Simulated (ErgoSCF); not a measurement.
**SiH3F (SMILES F[SiH3]) at 4 levels**

We compute a comparison of 4 runs (HF/def2-SVP, B3LYP/6-31G, PBE0/def2-SVP, SVWN5/6-311G**) of SiH3F. 

The results are computed with ErgoSCF 3.8.

### Step 1. The molecule

SiH3F: 5 atoms, total charge 0, spin state singlet. As SMILES, `F[SiH3]`. The shape is that of a PBE0-D4/def2-TZVP optimisation.

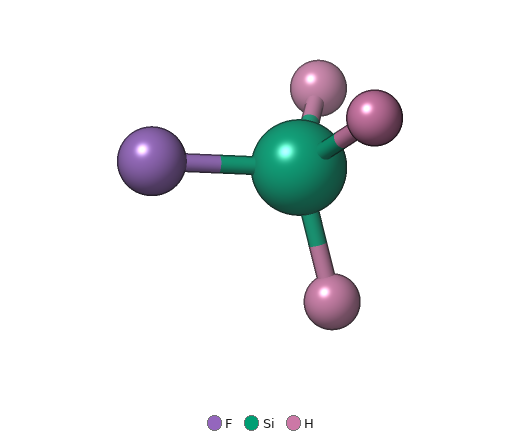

The structure, seen from a chosen angle (fluorine purple, silicon teal, hydrogen pink).

### Step 2. The energy at HF/def2-SVP (run 1)

Contents of job.ego:

```
# FH3Si
set_nthreads(1)
molecule_inline
F   -2.40864492   0.30764741   1.62138501
Si   0.08182514  -0.03647171  -0.05801459
H   -0.69504127  -0.36396125  -2.72819761
H    1.45244350  -2.30149745   0.85340032
H    1.66390385   2.25519916   0.23319220
EOF
basis = "def2-SVP"
tmpdir = "."
scf.use_diagonalization = 1
scf.max_number_of_iterations = 120
scf.output_mulliken_pop = 1
run "HF"
```

The basis set def2-SVP is read from a file made from the Basis Set Exchange's data (not shown).

Launch:

```sh
$ ergo < job.ego
```

The program printed:

```text
[...]
INSC SCF_general constructor, number of basis functions: 47
[...]
INSC Energy   1 =       -170.93095706141
[...]
INDE E_LUMO =          0.14269982202
[...]
INSC Energy  16 =       -389.99159316614  ( diff     -0.000000000018076 )
[...]
RESC CONVERGED after  16 iterations.
RESC FINAL ENERGY:       -389.99159316614
[...]
INSC SCF: dipole_moment_x [atomic units] =       0.51451462
INSC SCF: dipole_moment_y [atomic units] =      -0.07102593
INSC SCF: dipole_moment_z [atomic units] =      -0.34683701
[...]
```

Wall time 5.1 s (1 thread of Arm Neoverse V1, shared host); peak memory 0.26 GiB.

### Step 3. A single-point energy at B3LYP/6-31G (run 2)

Contents of job.ego:

```
set_nthreads(1)
molecule_inline
F  -2.40864492 0.30764741 1.62138501
Si 0.08182514 -0.03647171 -0.05801459
H  -0.69504127 -0.36396125 -2.72819761
H  1.45244350 -2.30149745 0.85340032
H  1.66390385 2.25519916 0.23319220
EOF
basis = "6-31G"
scf.max_number_of_iterations = 120
spin_polarization = 0
scf.use_diagonalization = 1
XC.sparse_mode = 0
scf.output_mulliken_pop = 1
tmpdir = "."
XC.radint = 1e-11
XC.angint = 41
run "B3LYP-G"
```

The basis set 6-31G is read from a file made from the Basis Set Exchange's data (not shown).

Launch:

```sh
$ ergo job.ego
```

The program printed:

```text
[...]
INDF Weighted mixed functional:
[...]
INSC Energy   1 =       -257.15997340057
[...]
INDE E_LUMO =          0.00081151602
[...]
INSC Energy  15 =       -391.10689675253  ( diff     -0.000000000001705 )
[...]
RESC CONVERGED after  15 iterations.
RESC FINAL ENERGY:       -391.10689675253
[...]
INSC SCF: dipole_moment_x [atomic units] =       0.65090007
INSC SCF: dipole_moment_y [atomic units] =      -0.08988031
INSC SCF: dipole_moment_z [atomic units] =      -0.43881237
[...]
```

Wall time 3.9 s (1 thread of Arm Neoverse V1, shared host); peak memory 0.26 GiB.

### Step 4. A single-point energy at PBE0/def2-SVP (run 3)

Contents of geom.xyz:

```xyz
5
FH3Si
F     -1.274600     0.162800     0.858000
Si     0.043300    -0.019300    -0.030700
H     -0.367800    -0.192600    -1.443700
H      0.768600    -1.217900     0.451600
H      0.880500     1.193400     0.123400
```

Contents of input.ego:

```
set_nthreads(1)
molecule "geom.xyz"
scf.use_diagonalization = 1
XC.radint = 1e-11
scf.max_number_of_iterations = 120
scf.output_mulliken_pop = 1
basis = "def2-SVP"
XC.angint = 41
XC.sparse_mode = 0
tmpdir = "."
run "PBE0"
```

The basis set def2-SVP is read from a file made from the Basis Set Exchange's data (not shown).

Launch:

```sh
$ ergo < input.ego
```

The program printed:

```text
[...]
INDF Weighted mixed functional:
[...]
INSC Energy   1 =       -176.83429094916
[...]
INDE E_LUMO =          0.01589413503
[...]
INSC Energy  15 =       -390.78166652984  ( diff     -0.000000000005173 )
[...]
RESC CONVERGED after  15 iterations.
RESC FINAL ENERGY:       -390.78166652984
[...]
INSC SCF: dipole_moment_x [atomic units] =       0.43133327
INSC SCF: dipole_moment_y [atomic units] =      -0.05954326
INSC SCF: dipole_moment_z [atomic units] =      -0.29076242
[...]
```

Run time: 6.9 s. Hardware: 1 thread of Arm Neoverse V1, shared host; peak memory 0.26 GiB.

### Step 5. The energy at SVWN5/6-311G(d,p) (run 4)

Contents of run.inp:

```
# SVWN5 on FH3Si
set_nthreads("env")
spin_polarization = 0
scf.output_mulliken_pop = 1
XC.angint = 41
basis = "6-311G**"
scf.use_diagonalization = 1
tmpdir = "."
scf.max_number_of_iterations = 120
XC.sparse_mode = 0
XC.radint = 1e-11
charge = 0
molecule_inline
F   -2.40864492   0.30764741   1.62138501
Si   0.08182514  -0.03647171  -0.05801459
H   -0.69504127  -0.36396125  -2.72819761
H    1.45244350  -2.30149745   0.85340032
H    1.66390385   2.25519916   0.23319220
EOF
run "SVWN5"
```

The basis set 6-311G** is read from a file made from the Basis Set Exchange's data (not shown).

Launch:

```sh
$ ergo run.inp
```

The program printed:

```text
[...]
INSC SCF_general constructor, number of basis functions: 62
[...]
INSC Energy   1 =       -200.91163993775
[...]
INDE E_LUMO =         -0.03954169058
[...]
INSC Energy  27 =       -389.38993669444  ( diff      0.000000000000057 )
[...]
RESC CONVERGED after  27 iterations.
RESC FINAL ENERGY:       -389.38993669444
[...]
INSC SCF: dipole_moment_x [atomic units] =       0.46869359
INSC SCF: dipole_moment_y [atomic units] =      -0.06471074
INSC SCF: dipole_moment_z [atomic units] =      -0.31596502
[...]
```

Run time: 9.3 s. Hardware: 1 thread of Arm Neoverse V1, shared host; peak memory 0.26 GiB.

### Step 6. All runs side by side

| run | level | integration grid | radint | energy (Eh) | dipole moment (D) | wall time |
| --- | --- | --- | --- | --- | --- | --- |
| 1 | HF/def2-SVP | – | – | -389.991593 | 1.59 | 5.1 s |
| 2 | B3LYP/6-31G | Turbo | 1e-11 | -391.106897 | 2.01 | 3.9 s |
| 3 | PBE0/def2-SVP | Turbo | 1e-11 | -390.781667 | 1.33 | 6.9 s |
| 4 | SVWN5/6-311G** | Turbo | 1e-11 | -389.389937 | 1.45 | 9.3 s |

### Step 7. Results

| quantity | value |
| --- | --- |
| run 4: total energy | -389.38994 Eh |
| run 4: dipole moment | 1.45 D |

What this shows: The dipole moment (its size) runs from 1.33 D (PBE0/def2-SVP) to 2.01 D (B3LYP/6-31G). The two ends differ in method and basis. Totals of different functionals can't be ranked against each other. All runs together took 25 s, the longest 9.3 s.
